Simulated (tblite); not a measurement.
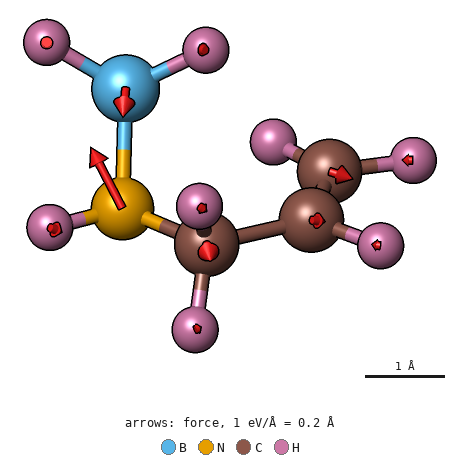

Starting geometry of C$_{3}$H$_{8}$BN with the computed forces as red arrows. The picture is a ball-and-stick view, seen from a free direction.

Method: tblite, GFN2-xTB geometry optimisation, gas phase. 

Is this structure relaxed? If not, where do the atoms go?

Answer. It isn't relaxed: the largest force vector, on the N atom, is 4.47 eV/Å. The final displacements have little in common with the starting forces (cosine between the two patterns 0.24). The atom that moves furthest after the best rigid fit is an H atom (1.58 Å). Largest moves by element: H 1.58 Å, B 0.69 Å, N 0.47 Å, C 0.32 Å. Among the contacts that change: B–N 1.524 → 1.376 Å, C–N 1.403 → 1.443 Å, C–H 1.130 → 1.095 Å, C–H 1.105 → 1.076 Å. Bond angles that change, for instance: B–N–C 109.1° → 127.8°, B–N–H 105.9° → 120.8°, C–C–H 127.8° → 121.6°. After 84 geometry steps the energy has fallen by 130.2 kJ/mol.

Time and hardware: the GFN2-xTB geometry optimisation behind this (13 atoms in its input) took 0.54 s of wall time on one thread of Arm Neoverse N1, with a peak memory of 0.18 GiB. The host was shared with other jobs.
